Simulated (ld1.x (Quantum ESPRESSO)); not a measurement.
**A TM potential for manganese, from input to tests**

Do these settings give a usable potential? It is generated, then checked for transferability, scattering, ghosts and hardness.

Method: ld1.x (Quantum ESPRESSO) 7.5, LDA (PZ), scalar-relativistic.

## 1. The atom and the settings

Typed settings, in words:

```
element                 : manganese (Mn, Z = 25)
type                    : norm-conserving Troullier–Martins (Kleinman–Bylander form)
frozen core             : [Ar]
valence charge          : 7
reference configuration : 3d5.5 4s1.5 4p0
partial waves           : 4s (bound): rc 2.60 bohr; 3d (bound): rc 1.75 bohr; 4p (bound, empty): rc 3.40 bohr
local potential         : the p channel
core correction         : not asked for
```

An earlier all-electron run gives the scale for the radii.

All-electron outer shells of the reference configuration (LDA (PZ), scalar-relativistic, ld1.x):

```csv
shell,level (eV),outermost node (bohr),outermost maximum (bohr)
3s,-83.08,0.34,0.74
3p,-52.24,0.31,0.75
3d,-5.13,–,0.76
4s,-4.78,1.06,2.57
4p,-1.23,1.17,3.56
```

## 2. The generation run

File Mn.in:

```
 &input
   title='Mn', zed=25., rel=1, dft='PZ', iswitch=3,
   config='[Ar] 3d5.5 4s1.5 4p0',
   nld=3, rlderiv=3.70, eminld=-2.0, emaxld=5.0, deld=0.02
 /
 &inputp
   pseudotype=2, tm=.true., lloc=1,
   nlcc=.false.,
   file_pseudopw='Mn.UPF', file_wfcaegen='ae.wfc', file_wfcncgen='nc.wfc', file_beta='beta', file_chi='chi'
 /
3
4S  1  0   1.50   0.00  2.60  2.60  0.0
3D  3  2   5.50   0.00  1.75  1.75  0.0
4P  2  1   0.00   0.00  3.40  3.40  0.0
 &test
   configts(1)='3d5.5 4s1.5 4p0'
 /
```

On the command line:

```sh
$ ld1.x < Mn.in > Mn.out
```

The output, Mn.out (without the banner and most projector matrices):

```text
     Program LD1 v.7.5
     --------------------------- All-electron run ----------------------------

     Mn
     scalar relativistic calculation

     atomic number is 25.00
     dft =PZ   lsd =0 sic =0 latt =0  beta=0.20 tr2=1.0E-14
     Exchange-correlation= PZ
                           (   1   1   0   0   0   0   0)
     mesh =1187 r(mesh) = 100.09544 a.u. xmin = -7.00 dx = 0.01250
     1 Ry =  13.60569312 eV, c = 137.03599908

     n l     nl                  e(Ry)          e(Ha)          e(eV)
     1 0     1S 1( 2.00)      -471.2958      -235.6479     -6412.3054
     2 0     2S 1( 2.00)       -54.3572       -27.1786      -739.5670
     2 1     2P 1( 6.00)       -46.0956       -23.0478      -627.1632
     3 0     3S 1( 2.00)        -6.1063        -3.0531       -83.0798
     3 1     3P 1( 6.00)        -3.8394        -1.9197       -52.2371
     3 2     3D 1( 5.50)        -0.3769        -0.1885        -5.1283
     4 0     4S 1( 1.50)        -0.3513        -0.1757        -4.7798
     4 1     4P 1( 0.00)        -0.0904        -0.0452        -1.2302

     final scf error:  5.7E-15 reached in  26 iterations

     Etot =   -2312.313063 Ry,   -1156.156531 Ha,  -31460.621934 eV

     Ekin =    2336.680214 Ry,    1168.340107 Ha,   31792.153922 eV
     Encl =   -5528.182976 Ry,   -2764.091488 Ha,  -75214.761103 eV
     Eh   =     978.831340 Ry,     489.415670 Ha,   13317.678830 eV
     Exc  =     -99.641641 Ry,     -49.820820 Ha,   -1355.693583 eV

     normalization and overlap integrals

     s(1S/1S) =  1.000000  <r> =   0.0610  <r2> =    0.0050  r(max) =   0.0400
     s(2S/2S) =  1.000000  <r> =   0.2801  <r2> =    0.0927  r(max) =   0.2331
     s(2P/2P) =  1.000000  <r> =   0.2474  <r2> =    0.0753  r(max) =   0.1885
     s(3S/3S) =  1.000000  <r> =   0.8555  <r2> =    0.8464  r(max) =   0.7361
     s(3P/3P) =  1.000000  <r> =   0.9098  <r2> =    0.9793  r(max) =   0.7547
     s(3D/3D) =  1.000000  <r> =   1.2941  <r2> =    2.3288  r(max) =   0.7642
     s(4S/4S) =  1.000000  <r> =   3.1725  <r2> =   11.7284  r(max) =   2.5693
     s(4P/4P) =  1.000000  <r> =   4.6768  <r2> =   26.2578  r(max) =   3.5560

     ------------------------ End of All-electron run ------------------------

     --------------------- Generating NC pseudopotential ---------------------

      Generating local pot.: lloc=1, matching radius rcloc =   3.4000

      Wfc   4S  rcut= 2.602  Using Troullier-Martins method

      Wfc   3D  rcut= 1.744  Using Troullier-Martins method

     ------------------- End of pseudopotential generation -------------------

     [... the all-electron block is printed once more ...]


     Computing logarithmic derivative in   3.71506
     Computing logarithmic derivative in   3.71506
     Computing the partial wave expansion
     R is outside the sphere for l=    0 j= 0.00
       no projector for channel:   1
     R is outside the sphere for l=    2 j= 0.00

     ---------------------- Testing the pseudopotential ----------------------

     Mn
     scalar relativistic calculation

     atomic number is 25.00   valence charge is  7.00
     dft =PZ   lsd =0 sic =0 latt =0  beta=0.20 tr2=1.0E-14
     mesh =1187 r(mesh) = 100.09544 xmin = -7.00 dx = 0.01250

     n l     nl             e AE (Ry)        e PS (Ry)    De AE-PS (Ry)
     3 2     3D   1( 5.50)       -0.37692       -0.37693        0.00000
     1 0     4S   1( 1.50)       -0.35131       -0.35131        0.00000
     2 1     4P   1( 0.00)       -0.09042       -0.09042        0.00000

     eps = 7.0E-15  iter =  6

     Etot =   -2312.313063 Ry,   -1156.156531 Ha,  -31460.621934 eV
     Etotps =   -28.592212 Ry,     -14.296106 Ha,    -389.016864 eV

     Ekin =      48.407350 Ry,      24.203675 Ha,     658.615543 eV
     Encl =     -51.978671 Ry,     -25.989335 Ha,    -707.205840 eV
     Ehrt =      27.868606 Ry,      13.934303 Ha,     379.171697 eV
     Ecxc =      -6.070439 Ry,      -3.035220 Ha,     -82.592536 eV
     Epseu=     -46.819058 Ry,     -23.409529 Ha,    -637.005729 eV

     ---------------------- End of pseudopotential test ----------------------
```

Run time: 1.4 s. Hardware: 1 thread, shared host. (Generation and the later configuration tests together.)

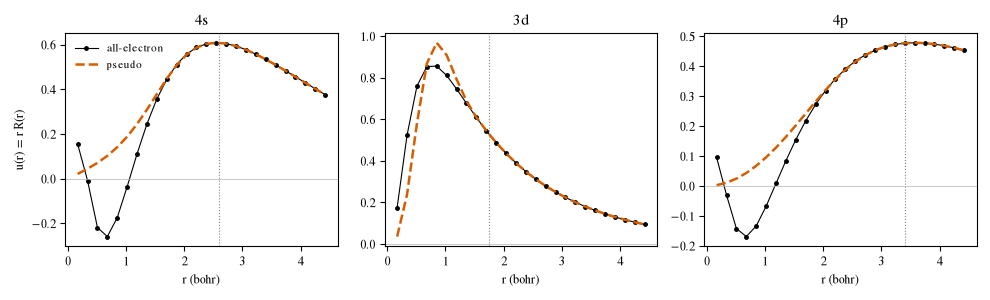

Bound waves of the atom and their pseudo partners (4s, 3d, 4p), with the matching radii dotted. The curves join 26 sampled radii, too few to resolve the innermost nodes.

(Part 1 of 2 ends here.)
